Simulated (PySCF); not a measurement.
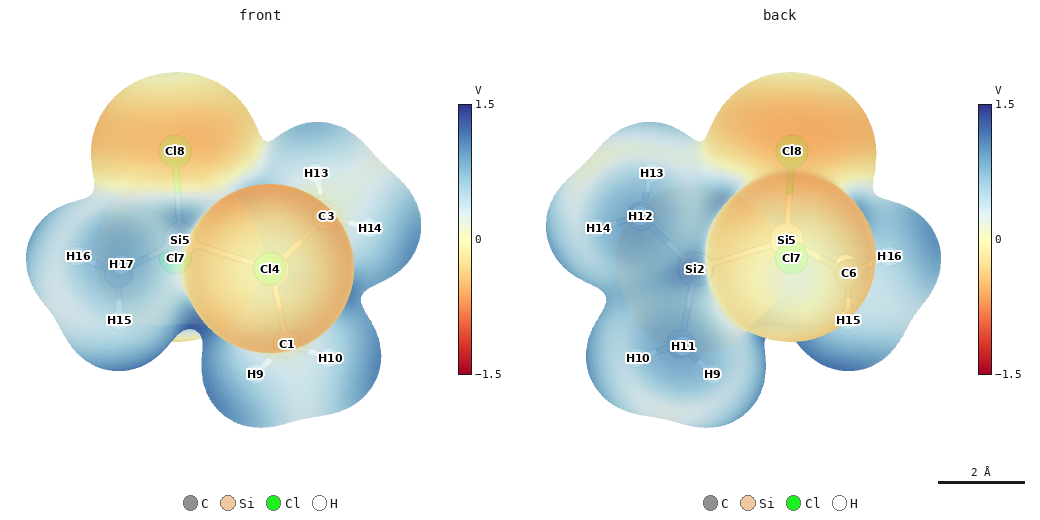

Figure 1: C$_{3}$H$_{9}$Cl$_{3}$Si$_{2}$ (SMILES C[Si](C)(Cl)[Si](C)(Cl)Cl). The electrostatic potential painted on the density surface at 0.002 e/bohr³, seen from the front and from behind; the colour scale runs from red (negative) to blue (positive).

Geometry: PBE0-D3(BJ)/def2-SVP.

Computed with PBE0/def2-SVPD, SCF density, gas phase in PySCF 2.14.0.

```
atom    x (Å)    y (Å)    z (Å)
   C  -1.4334   1.5961  -0.1472
  Si  -0.8641  -0.1401   0.2476
   C  -1.8702  -1.4530  -0.6155
  Cl  -0.9930  -0.4236   2.3195
  Si   1.3965  -0.4062  -0.2615
   C   2.6169   0.4617   0.8402
  Cl   1.6172   0.2913  -2.2163
  Cl   1.8284  -2.4398  -0.2597
   H  -0.8613   2.3395   0.4278
   H  -2.5005   1.7198   0.0943
   H  -1.2871   1.7992  -1.2199
   H  -1.7888  -1.3204  -1.7062
   H  -1.4911  -2.4534  -0.3604
   H  -2.9314  -1.3895  -0.3301
   H   2.4402   1.5479   0.8193
   H   3.6481   0.2624   0.5130
   H   2.4906   0.1030   1.8732
```

### Describe the electrostatic potential map.

The most negative region (about −0.6 V) lies over Cl4, Cl7 and Cl8, the most positive (about +1.3 V) over Si2 and Si5.

The TDDFT PBE0/def2-SVPD run behind this (17 atoms in its input) took 61 s (wall time) on one thread of Intel Xeon 6975P-C, with a peak memory of 1.1 GiB. The host was shared with other jobs.
